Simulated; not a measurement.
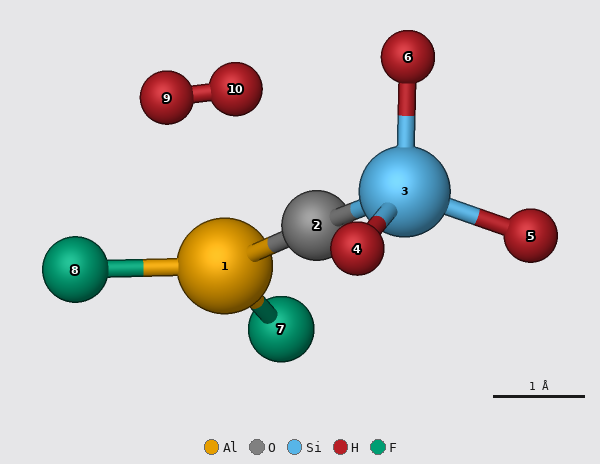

The starting structure (ball-and-stick view, seen at a tilt; atoms are numbered from 1 in the order of the input). Sticks mark near contacts. Bond lengths as drawn: Al–F 1.65 to 1.66 Å, Al–O 1.68 Å, H–H 0.77 Å, H–Si 1.49 Å and O–Si 1.65 Å.

**Run report: AlSiH₅OF₂, nudged elastic band**

- system: AlSiH₅OF₂
- method: RKS r2SCAN-D4/def2-SVP

It belongs to a series of runs on one base structure; here: band between the two ends. Figures and captions count atoms from 1; the log counts them from 0 in places.

**The input**
```yaml
crystal:
  periodic: [false, false, false]
  atoms:
    - { symbol: Al, position_ang: [-0.040827, 0.056256, 0.226877] }
    - { symbol: O, position_ang: [-0.722663, -0.276227, 1.723118] }
    - { symbol: Si, position_ang: [-1.430008, -0.667719, 3.160112] }
    - { symbol: H, position_ang: [-2.624205, -1.533837, 2.932258] }
    - { symbol: H, position_ang: [-0.463248, -1.397241, 4.032679] }
    - { symbol: H, position_ang: [-1.863399, 0.578305, 3.861226] }
    - { symbol: F, position_ang: [1.562649, -0.247717, -0.041199] }
    - { symbol: F, position_ang: [-0.993533, 0.399649, -1.087069] }
    - { symbol: H, position_ang: [-0.045635, 2.166247, 0.162218] }
    - { symbol: H, position_ang: [0.36587, 2.070285, 0.80158] }
basis:
  gaussian: { orbitals: def2-SVP }
hamiltonian:
  xc: r2scan
  dispersion: d4
neb:
  order_check: false
  images: 5
  f_tol: 0.05
  max_iterations: 60
  final_atoms:
    - { symbol: Al, position_ang: [-0.18425601, 0.66589068, 0.06164927] }
    - { symbol: O, position_ang: [0.03472302, 0.36860554, 1.95273866] }
    - { symbol: Si, position_ang: [-1.30856943, -0.40895217, 2.76977885] }
    - { symbol: H, position_ang: [-1.55692895, -1.75302622, 2.20968201] }
    - { symbol: H, position_ang: [-0.7413162, -0.53856354, 4.14516239] }
    - { symbol: H, position_ang: [-2.47053094, 0.50223765, 2.79435091] }
    - { symbol: F, position_ang: [0.89862686, -0.39753663, -0.63978549] }
    - { symbol: F, position_ang: [-1.75143182, 0.02856306, 0.27851672] }
    - { symbol: H, position_ang: [-0.02747822, 2.19998786, -0.25829975] }
    - { symbol: H, position_ang: [0.8521627, 0.48079478, 2.45800643] }
  initial_path:
    images:
      - { positions_ang: [[-0.040827, 0.056256, 0.226877], [-0.722663, -0.276227, 1.723118], [-1.430008, -0.667719, 3.160112], [-2.624205, -1.533837, 2.932258], [-0.463248, -1.397241, 4.032679], [-1.863399, 0.578305, 3.861226], [1.562649, -0.247717, -0.041199], [-0.993533, 0.399649, -1.087069], [-0.045635, 2.166247, 0.162218], [0.36587, 2.070285, 0.80158]] }
      - { positions_ang: [[-0.02237711, 0.0489003, 0.15248894], [-0.48275445, -0.18404455, 1.85986932], [-1.39313564, -0.59204603, 3.13318119], [-2.49116625, -1.44768952, 2.71993789], [-0.59355581, -1.32780288, 4.10296], [-1.91714578, 0.63835396, 3.74827626], [1.53668033, -0.14218507, -0.30373838], [-1.14297012, 0.27522308, -1.00920826], [-0.00800122, 2.04041982, 0.31435954], [0.25942705, 1.8388719, 1.0536735]] }
      - { positions_ang: [[-0.00392721, 0.0415446, 0.07810088], [-0.2428459, -0.0918621, 1.99662064], [-1.35626329, -0.51637307, 3.10625037], [-2.35812749, -1.36154204, 2.50761778], [-0.72386363, -1.25836476, 4.17324101], [-1.97089256, 0.69840293, 3.63532653], [1.51071166, -0.03665314, -0.56627775], [-1.29240724, 0.15079716, -0.93134753], [0.02963256, 1.91459263, 0.46650108], [0.1529841, 1.60745879, 1.30576699]] }
      - { positions_ang: [[0.01452268, 0.0341889, 0.00371282], [-0.00293735, 0.00032034, 2.13337196], [-1.31939093, -0.4407001, 3.07931956], [-2.22508874, -1.27539456, 2.29529766], [-0.85417144, -1.18892663, 4.24352201], [-2.02463935, 0.75845189, 3.52237679], [1.48474299, 0.06887879, -0.82881713], [-1.44184436, 0.02637124, -0.85348679], [0.06726635, 1.78876545, 0.61864262], [0.04654115, 1.37604569, 1.55786049]] }
      - { positions_ang: [[-0.05173688, 0.24475616, 0.02302497], [0.00961611, 0.12308208, 2.07316086], [-1.31578377, -0.43011746, 2.97613933], [-2.00236881, -1.43460512, 2.26675911], [-0.81655303, -0.97213894, 4.21073547], [-2.17326988, 0.67304714, 3.2797015], [1.28937094, -0.08659302, -0.76580658], [-1.54504018, 0.02710185, -0.47615229], [0.03568482, 1.92583958, 0.3263285], [0.31508167, 1.07762872, 1.85790913]] }
      - { positions_ang: [[-0.11799645, 0.45532342, 0.04233712], [0.02216956, 0.24584381, 2.01294976], [-1.3121766, -0.41953481, 2.87295909], [-1.77964888, -1.59381567, 2.23822056], [-0.77893462, -0.75535124, 4.17794893], [-2.32190041, 0.5876424, 3.03702621], [1.0939989, -0.24206482, -0.70279604], [-1.648236, 0.02783245, -0.09881779], [0.0041033, 2.06291372, 0.03401437], [0.58362219, 0.77921175, 2.15795778]] }
      - { positions_ang: [[-0.18425601, 0.66589068, 0.06164927], [0.03472302, 0.36860554, 1.95273866], [-1.30856943, -0.40895217, 2.76977885], [-1.55692895, -1.75302622, 2.20968201], [-0.7413162, -0.53856354, 4.14516239], [-2.47053094, 0.50223765, 2.79435091], [0.89862686, -0.39753663, -0.63978549], [-1.75143182, 0.02856306, 0.27851672], [-0.02747822, 2.19998786, -0.25829975], [0.8521627, 0.48079478, 2.45800643]] }
```

Machine: 4 threads of Arm Neoverse V2, 24 GiB of memory available, shared host.

Launched with:
```bash
dft run input.yaml --threads 4 --pin off --max-ram 5120MiB --backend cpu --events-out ev --progress --plain --runs-dir out
```

**What the program printed**
```
Engine: dft, aarch64-unknown-linux-gnu
Functional definition: r2SCAN
  parameter k0 = 0.174
  parameter k1 = 0.065
  parameter a1 = 4.9479
  exchange = r2scan_x(k0 = k0, k1 = k1, a1 = a1)
  correlation = r2scan_c
1118 factors; their error is unknown
mean field evaluation 1: about -22019.0313 eV, gradient 7.2e1 eV
mean field evaluation 2: about -21993.3880 eV, gradient 1.4e2 eV
mean field evaluation 4: about -22027.3009 eV, gradient 9.9e0 eV
mean field evaluation 8: about -22027.4667 eV, gradient 1.0e-1 eV
mean field evaluation 16: about -22027.3942 eV, gradient 3.4e-5 eV
mean field -22027.39422493 eV, -809.4918070620 hartree, gradient 3.4e-5 eV, S^2 0.000000; 0 other end points of the search recorded, 0 dependent functions left out
the calculation of the forces begins
reference -22027.39423878 eV, -809.4918075709 hartree; 29, 29 occupied and 74, 74 virtual orbitals, 1118 factors
1118 factors; their error is unknown
mean field evaluation 32: about -22027.2224 eV, gradient 1.8e-5 eV
mean field -22027.22241719 eV, -809.4854932440 hartree, gradient 1.8e-5 eV, S^2 0.000000; 0 other end points of the search recorded, 0 dependent functions left out
[... from here on the field's lines of each further geometry are left out, up to the last ...]
NEB iter   1: max|band force component| = 1.272e1 eV/Å  barrier→ = 2.2282 eV  barrier← = 2.0588 eV  Δτ_max = 0.2000 Å  (183 SCF iters)
NEB iter   2: max|band force component| = 2.372e0 eV/Å  barrier→ = 1.0990 eV  barrier← = 0.9296 eV  Δτ_max = 0.2000 Å  (164 SCF iters)
NEB iter   3: max|band force component| = 1.311e0 eV/Å  barrier→ = 0.8794 eV  barrier← = 0.7100 eV  Δτ_max = 0.2000 Å  (154 SCF iters)
NEB iter   4: max|band force component| = 8.111e-1 eV/Å  barrier→ = 0.8369 eV  barrier← = 0.6675 eV  Δτ_max = 0.1645 Å  (143 SCF iters)
NEB iter   5: max|band force component| = 7.813e-1 eV/Å  barrier→ = 0.7054 eV  barrier← = 0.5360 eV  Δτ_max = 0.1807 Å  (144 SCF iters)
NEB iter   6: max|band force component| = 6.393e-1 eV/Å  barrier→ = 0.5551 eV  barrier← = 0.3857 eV  Δτ_max = 0.1058 Å  (144 SCF iters)
NEB iter   7: max|band force component| = 4.057e-1 eV/Å  barrier→ = 0.5428 eV  barrier← = 0.3734 eV  CI = image 4  Δτ_max = 0.2000 Å  (145 SCF iters)
NEB iter   8: max|band force component| = 1.297e0 eV/Å  barrier→ = 0.7665 eV  barrier← = 0.5971 eV  CI = image 4  Δτ_max = 0.1018 Å  (143 SCF iters)
NEB iter   9: max|band force component| = 7.017e-1 eV/Å  barrier→ = 0.8347 eV  barrier← = 0.6653 eV  CI = image 4  Δτ_max = 0.1987 Å  (141 SCF iters)
NEB iter  10: max|band force component| = 8.733e-1 eV/Å  barrier→ = 0.9899 eV  barrier← = 0.8205 eV  CI = image 4  Δτ_max = 0.1011 Å  (141 SCF iters)
NEB iter  11: max|band force component| = 7.652e-1 eV/Å  barrier→ = 0.9919 eV  barrier← = 0.8225 eV  CI = image 4  Δτ_max = 0.2000 Å  (142 SCF iters)
NEB iter  12: max|band force component| = 6.584e-1 eV/Å  barrier→ = 0.9781 eV  barrier← = 0.8087 eV  CI = image 4  Δτ_max = 0.2000 Å  (155 SCF iters)
NEB iter  13: max|band force component| = 7.043e-1 eV/Å  barrier→ = 0.9500 eV  barrier← = 0.7806 eV  CI = image 4  Δτ_max = 0.1006 Å  (155 SCF iters)
NEB iter  14: max|band force component| = 4.003e-1 eV/Å  barrier→ = 0.9381 eV  barrier← = 0.7687 eV  CI = image 4  Δτ_max = 0.1004 Å  (141 SCF iters)
NEB iter  15: max|band force component| = 2.020e-1 eV/Å  barrier→ = 0.9330 eV  barrier← = 0.7636 eV  CI = image 4  Δτ_max = 0.0395 Å  (142 SCF iters)
NEB iter  16: max|band force component| = 1.438e-1 eV/Å  barrier→ = 0.9317 eV  barrier← = 0.7623 eV  CI = image 4  Δτ_max = 0.0822 Å  (147 SCF iters)
NEB iter  17: max|band force component| = 1.146e-1 eV/Å  barrier→ = 0.9305 eV  barrier← = 0.7611 eV  CI = image 4  Δτ_max = 0.0462 Å  (149 SCF iters)
NEB iter  18: max|band force component| = 1.042e-1 eV/Å  barrier→ = 0.9288 eV  barrier← = 0.7594 eV  CI = image 4  Δτ_max = 0.1019 Å  (146 SCF iters)
NEB iter  19: max|band force component| = 2.788e-1 eV/Å  barrier→ = 0.9277 eV  barrier← = 0.7583 eV  CI = image 4  Δτ_max = 0.0493 Å  (144 SCF iters)
NEB iter  20: max|band force component| = 2.447e-1 eV/Å  barrier→ = 0.9270 eV  barrier← = 0.7576 eV  CI = image 4  Δτ_max = 0.0501 Å  (143 SCF iters)
NEB iter  21: max|band force component| = 2.810e-1 eV/Å  barrier→ = 0.9265 eV  barrier← = 0.7571 eV  CI = image 4  Δτ_max = 0.0251 Å  (145 SCF iters)
NEB iter  22: max|band force component| = 1.589e-1 eV/Å  barrier→ = 0.9261 eV  barrier← = 0.7567 eV  CI = image 4  Δτ_max = 0.0251 Å  (140 SCF iters)
NEB iter  23: max|band force component| = 1.717e-1 eV/Å  barrier→ = 0.9260 eV  barrier← = 0.7566 eV  CI = image 4  Δτ_max = 0.0125 Å  (142 SCF iters)
NEB iter  24: max|band force component| = 1.442e-1 eV/Å  barrier→ = 0.9258 eV  barrier← = 0.7564 eV  CI = image 4  Δτ_max = 0.0125 Å  (135 SCF iters)
NEB iter  25: max|band force component| = 8.824e-2 eV/Å  barrier→ = 0.9257 eV  barrier← = 0.7563 eV  CI = image 4  Δτ_max = 0.0125 Å  (142 SCF iters)
NEB iter  26: max|band force component| = 3.130e-2 eV/Å  barrier→ = 0.9255 eV  barrier← = 0.7561 eV  CI = image 4  Δτ_max = 0.0156 Å  (144 SCF iters)
the calculation of the forces begins
reference -22027.06892312 eV, -809.4798524410 hartree; 29, 29 occupied and 74, 74 virtual orbitals, 1118 factors
1118 factors; their error is unknown
mean field -22026.46836256 eV, -809.4577822477 hartree, gradient 6.9e-6 eV, S^2 0.000000; 1 other end points of the search recorded, 0 dependent functions left out
the calculation of the forces begins
reference -22026.46837634 eV, -809.4577827539 hartree; 29, 29 occupied and 74, 74 virtual orbitals, 1118 factors
NEB iter  27: max|band force component| = 3.130e-2 eV/Å  barrier→ = 0.9253 eV  barrier← = 0.7559 eV  CI = image 4  Δτ_max = 0.0000 Å  (166 SCF iters)
```

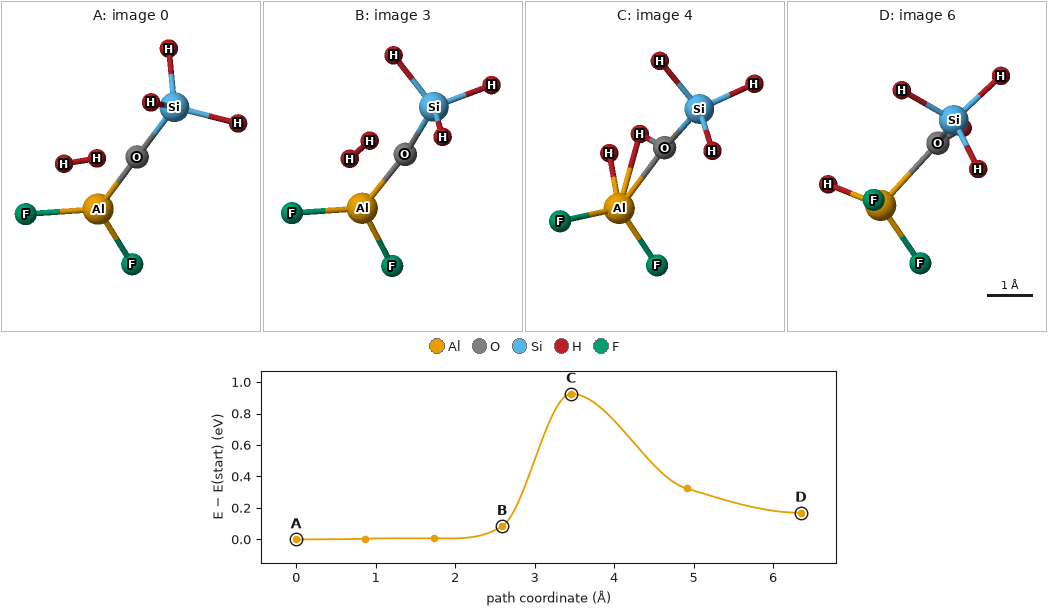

Images of the last band (counted from 0; ball-and-stick, seen at an oblique angle) above the energy along the path; the line is a cubic interpolation that uses the forces. The highest image is number 4, 0.925 eV above the start and 0.756 eV above the end (the climbing image); the end lies 0.169 eV above the start. The path is 6.35 Å long. The band converged in 27 iterations.

```
Total energy: -22026.51418068 eV, -809.4594660324 hartree
Atom 0 at    -0.064759     0.395190    -0.012715 Å, force     0.005365     0.002167    -0.005633 eV/Å
Atom 1 at    -0.453801     0.174046     1.760580 Å, force    -0.012683     0.003244    -0.001000 eV/Å
Atom 2 at    -1.321067    -0.499368     3.052794 Å, force     0.005404     0.000140     0.002656 eV/Å
Atom 3 at    -1.837726    -1.815571     2.594816 Å, force     0.000155    -0.000850     0.000166 eV/Å
Atom 4 at    -0.399198    -0.661413     4.208259 Å, force     0.001081     0.000207     0.000089 eV/Å
Atom 5 at    -2.439652     0.413403     3.413021 Å, force    -0.000546    -0.000172     0.000448 eV/Å
Atom 6 at     1.187996    -0.541054    -0.564900 Å, force     0.000906    -0.001508     0.001132 eV/Å
Atom 7 at    -1.410907     0.568701    -0.967442 Å, force     0.000389     0.001403     0.000686 eV/Å
Atom 8 at     0.448687     1.861232     0.724294 Å, force     0.000288    -0.000867    -0.000872 eV/Å
Atom 9 at     0.035427     1.252836     1.563093 Å, force    -0.000359    -0.003765     0.002330 eV/Å
Dipole moment:    -0.159236     0.075836     0.751207 e Å
this run last wrote the band of iteration 27 to [file]; this run last wrote the band within `neb.f_tol` of iteration 26 to [file]
```

**The last band as extended XYZ (Å, eV, eV/Å)**
```
10
Properties=species:S:1:pos:R:3:forces:R:3 image=0 energy=-22027.43945
Al   -0.0408    0.0563    0.2269   -0.0107   0.0124  -0.0126
O    -0.7227   -0.2762    1.7231   -0.0081  -0.0042   0.0168
Si   -1.4300   -0.6677    3.1601    0.0049   0.0035  -0.0092
H    -2.6242   -1.5338    2.9323   -0.0010  -0.0002   0.0002
H    -0.4632   -1.3972    4.0327    0.0001  -0.0005  -0.0007
H    -1.8634    0.5783    3.8612   -0.0005  -0.0020   0.0028
F     1.5626   -0.2477   -0.0412    0.0086  -0.0023   0.0000
F    -0.9935    0.3996   -1.0871    0.0065  -0.0033   0.0067
H    -0.0456    2.1662    0.1622   -0.0015   0.0003  -0.0015
H     0.3659    2.0703    0.8016    0.0017  -0.0037  -0.0025
10
Properties=species:S:1:pos:R:3:forces:R:3 image=1 energy=-22027.43479
Al   -0.1006    0.0838    0.2049   -0.0237  -0.0129   0.0115
O    -0.6396   -0.2689    1.7563   -0.0043  -0.0001  -0.0015
Si   -1.4360   -0.6707    3.1441    0.0064   0.0062  -0.0065
H    -2.3703   -1.8089    2.8962    0.0000   0.0028   0.0042
H    -0.4572   -1.0668    4.1979    0.0066  -0.0046   0.0026
H    -2.2210    0.5008    3.6379   -0.0020  -0.0033   0.0013
F     1.4161   -0.3728   -0.2700    0.0086  -0.0053   0.0029
F    -1.1532    0.5975   -0.9689    0.0158   0.0115  -0.0136
H     0.1944    2.1711    0.2512   -0.0181   0.0077  -0.0045
H     0.5123    1.9826    0.9223    0.0107  -0.0020   0.0035
10
Properties=species:S:1:pos:R:3:forces:R:3 image=2 energy=-22027.43297
Al   -0.1603    0.1511    0.1994   -0.0132  -0.0056   0.0280
O    -0.6104   -0.2633    1.7653   -0.0318   0.0016  -0.0130
Si   -1.4427   -0.7196    3.1161    0.0180  -0.0024  -0.0078
H    -2.2272   -1.9622    2.8506    0.0014  -0.0008   0.0023
H    -0.4884   -0.9781    4.2334    0.0020  -0.0008  -0.0001
H    -2.3842    0.3637    3.5308    0.0005   0.0032   0.0023
F     1.3698   -0.1639   -0.3541    0.0098   0.0013  -0.0077
F    -1.3068    0.5893   -0.9107    0.0101  -0.0008  -0.0021
H     0.8126    2.0018    0.4617    0.0052  -0.0027   0.0054
H     0.1826    2.1292    0.8793   -0.0019   0.0070  -0.0073
10
Properties=species:S:1:pos:R:3:forces:R:3 image=3 energy=-22027.35474
Al   -0.1412    0.1867    0.1218   -0.0576  -0.0985   0.0421
O    -0.5564   -0.1388    1.7277   -0.0559  -0.1421  -0.0257
Si   -1.4174   -0.6401    3.0427   -0.0183  -0.0462   0.0169
H    -2.0385   -1.9586    2.7337   -0.0696  -0.0604   0.0950
H    -0.5064   -0.7671    4.2171   -0.0112  -0.0244   0.0055
H    -2.4847    0.3526    3.3719   -0.0061  -0.0212   0.0011
F     1.2832   -0.3741   -0.5042    0.0220   0.0552   0.0185
F    -1.2812    0.7303   -0.9480    0.0330   0.0512   0.0132
H     0.5783    2.0535    0.6863    0.0433   0.0783  -0.0411
H     0.3094    1.7036    1.3227    0.1204   0.2080  -0.1255
10
Properties=species:S:1:pos:R:3:forces:R:3 image=4 energy=-22026.51417
Al   -0.0648    0.3952   -0.0127    0.0054   0.0022  -0.0056
O    -0.4538    0.1740    1.7606   -0.0127   0.0032  -0.0010
Si   -1.3211   -0.4994    3.0528    0.0054   0.0001   0.0027
H    -1.8377   -1.8156    2.5948    0.0002  -0.0008   0.0002
H    -0.3992   -0.6614    4.2083    0.0011   0.0002   0.0001
H    -2.4397    0.4134    3.4130   -0.0005  -0.0002   0.0004
F     1.1880   -0.5411   -0.5649    0.0009  -0.0015   0.0011
F    -1.4109    0.5687   -0.9674    0.0004   0.0014   0.0007
H     0.4487    1.8612    0.7243    0.0003  -0.0009  -0.0009
H     0.0354    1.2528    1.5631   -0.0004  -0.0038   0.0023
10
Properties=species:S:1:pos:R:3:forces:R:3 image=5 energy=-22027.11563
Al   -0.1068    0.5676   -0.0406   -0.0007   0.0286   0.0045
O    -0.1823    0.3540    1.8959    0.0290   0.0243   0.0208
Si   -1.2753   -0.4948    2.9378    0.0018   0.0027  -0.0201
H    -1.6467   -1.7286    2.2160    0.0217   0.0129  -0.0548
H    -0.5035   -0.7703    4.1784   -0.0266  -0.0106  -0.0020
H    -2.4341    0.3849    3.2313   -0.0105  -0.0020  -0.0330
F     0.9354   -0.6341   -0.5554   -0.0204  -0.0242   0.0103
F    -1.7298    0.2733   -0.3541   -0.0293  -0.0428   0.0758
H     0.4351    2.0560   -0.0013    0.0045   0.0246  -0.0950
H     0.2530    1.1400    2.2637    0.0304  -0.0134   0.0934
10
Properties=species:S:1:pos:R:3:forces:R:3 image=6 energy=-22027.27006
Al   -0.1843    0.6659    0.0616   -0.0175   0.0089  -0.0186
O     0.0347    0.3686    1.9527   -0.0028  -0.0073   0.0134
Si   -1.3086   -0.4090    2.7698    0.0022  -0.0074  -0.0035
H    -1.5569   -1.7530    2.2097    0.0024  -0.0004   0.0023
H    -0.7413   -0.5386    4.1452   -0.0003   0.0059   0.0019
H    -2.4705    0.5022    2.7944   -0.0048  -0.0003  -0.0020
F     0.8986   -0.3975   -0.6398    0.0203  -0.0087   0.0074
F    -1.7514    0.0286    0.2785   -0.0175   0.0112  -0.0046
H    -0.0275    2.2000   -0.2583    0.0005  -0.0058   0.0126
H     0.8522    0.4808    2.4580    0.0175   0.0040  -0.0089
```

**Results in brief**

- outcome: converged
- highest image above the start: 0.925 eV
- highest image above the end: 0.756 eV
- wall time: 4 min (CPU time 15 min)
- peak memory: 0.17 GiB

Whether the highest image is a saddle point, and of what order, was not checked.
